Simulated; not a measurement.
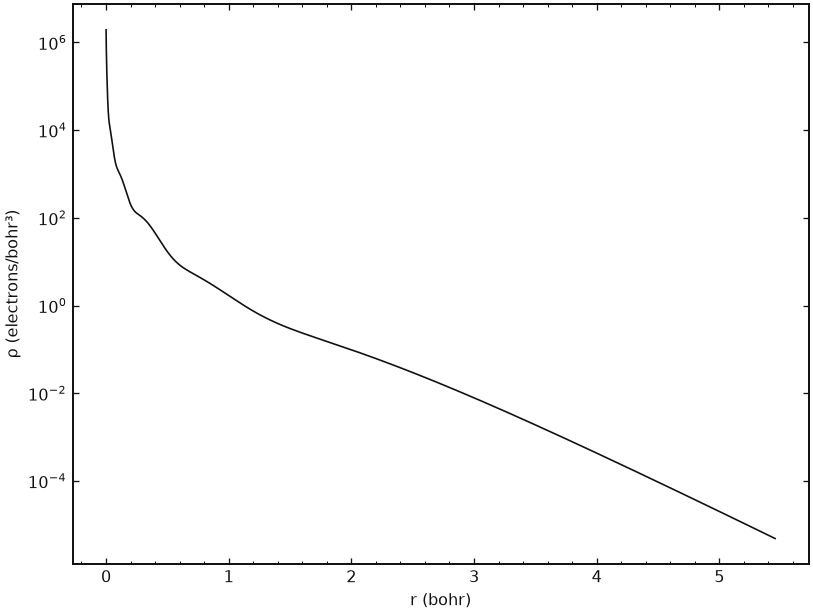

Ra³⁺ (Z = 88, 85 electrons); electrons: [Xe] 4f14 5d10 6s2 6p5 (high spin). Computed with the in-house radial solver: scalar-relativistic Kohn-Sham, r2SCAN, spin-polarised, spherical densities, finite nucleus.

The plot shows the electron density ρ(r) on a logarithmic scale.

Q: What does the plot show?

Answer: The density falls from 1.9×10⁶ electrons/bohr³ at the inner end (r = 0.00057 bohr) to 0.001 at r = 3.72 bohr, a common measure of the size of an atom or ion. The steps in the slope mark the shells; the radial density has its minima at 0.018, 0.080 and 0.22 bohr.

Timing: the run behind this took 0.25 s of wall time on one thread (processor not recorded).
